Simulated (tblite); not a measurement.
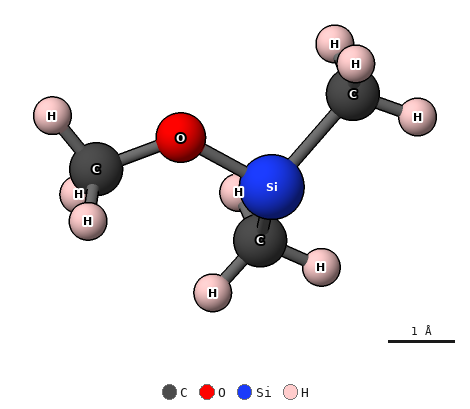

The input geometry (ball-and-stick view, seen at a tilt). Bond lengths as drawn: C–H 1.08 to 1.09 Å, C–O 1.39 Å, C–Si 1.90 to 1.91 Å and O–Si 1.65 Å.

Frequency calculation, with input and output: C3H9OSi

C3H9OSi, multiplicity 2, SMILES CO[Si](C)C, computed with GFN2-xTB harmonic vibrations, gas phase (tblite 0.8.0).

## Input file
```
{"job": {"kind": "ir", "xc": "GFN2-xTB", "basis": "xTB"}, "charge": 0, "multiplicity": 2}
C      2.221296     0.165098     0.429071
O      1.015529    -0.520498     0.495389
Si    -0.518393     0.062218     0.371735
C     -0.689381     1.168455    -1.179239
C     -1.535106    -1.538036     0.283739
H      2.328676     0.846078     1.278476
H      3.029425    -0.567593     0.456111
H      2.297177     0.746875    -0.493786
H     -1.716482     1.475681    -1.343587
H     -0.358636     0.624223    -2.064157
H     -0.085689     2.068677    -1.100195
H     -1.382877    -2.154144     1.163123
H     -2.593411    -1.313287     0.208409
H     -1.251103    -2.124494    -0.587793
```

The first line tells a small driver script what to run in tblite; the rest is the geometry in Å.

Machine: 1 CPU thread, shared host.

Command:
```bash
OMP_NUM_THREADS=1 python <driver script> task.json out
```

## The program's output
```
mode    cm-1     km/mol
  1      73.9      2.16
  2      88.5      1.17
  3     102.3      0.10
  4     116.1      0.51
  5     139.9      3.00
  6     162.6      0.62
  7     242.1     13.11
  8     289.9     14.05
  9     640.8     12.82
 10     723.7     70.90
 11     750.6     27.23
 12     789.5      3.33
 13     822.9    110.14
 14     843.8    103.78
 15     863.9    149.15
 16    1136.6      1.88
 17    1138.9    179.49
 18    1149.1     69.31
 19    1354.8      3.64
 20    1363.4      3.15
 21    1419.6      0.05
 22    1478.4      0.35
 23    1481.7      0.50
 24    1485.2      2.63
 25    1489.0      1.44
 26    1490.3      2.99
 27    1496.3      0.77
 28    2933.4     47.94
 29    2949.2     44.92
 30    2977.7     27.23
 31    2986.2     33.62
 32    3000.5     34.53
 33    3033.4     30.38
 34    3057.4      9.00
 35    3058.6     10.15
 36    3061.3     56.87
ZPE 300.212  H(298)-E 325.692  G(298)-E 212.535 kJ/mol  S 379.53 J/(mol K)
```

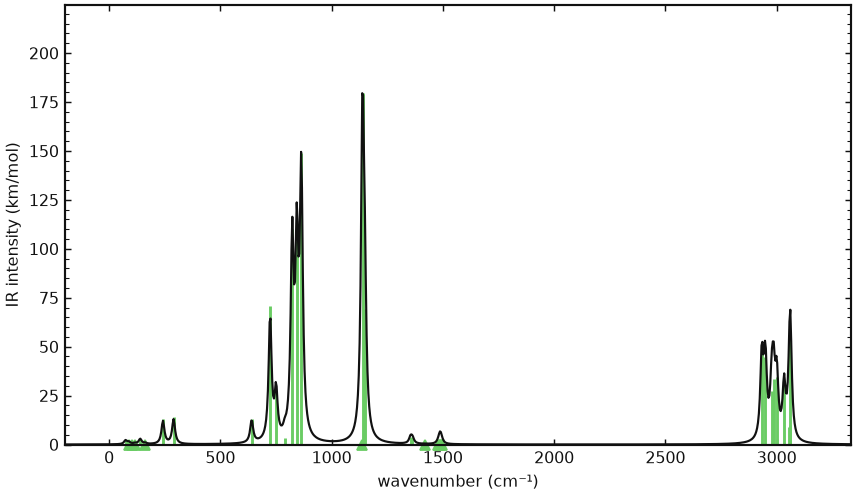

Harmonic infrared spectrum, unscaled: sticks (degenerate modes added up, dark ones marked on the axis) with a Lorentzian envelope of 16 cm⁻¹ full width, scaled to the tallest stick. 36 modes from 74 to 3061 cm⁻¹, none imaginary. The strongest line is at 1139 cm⁻¹ (179 km/mol).

## Summary

- outcome: converged
- total energy: −456.3605 eV
- zero-point energy: 71.7520 kcal/mol
- peak memory: 0.48 GiB

Timing: the GFN2-xTB harmonic vibrations run behind this (14 atoms in its input) took 0.31 s of wall time on one thread of Arm Neoverse V2. The machine was shared with other jobs, which can slow a run.
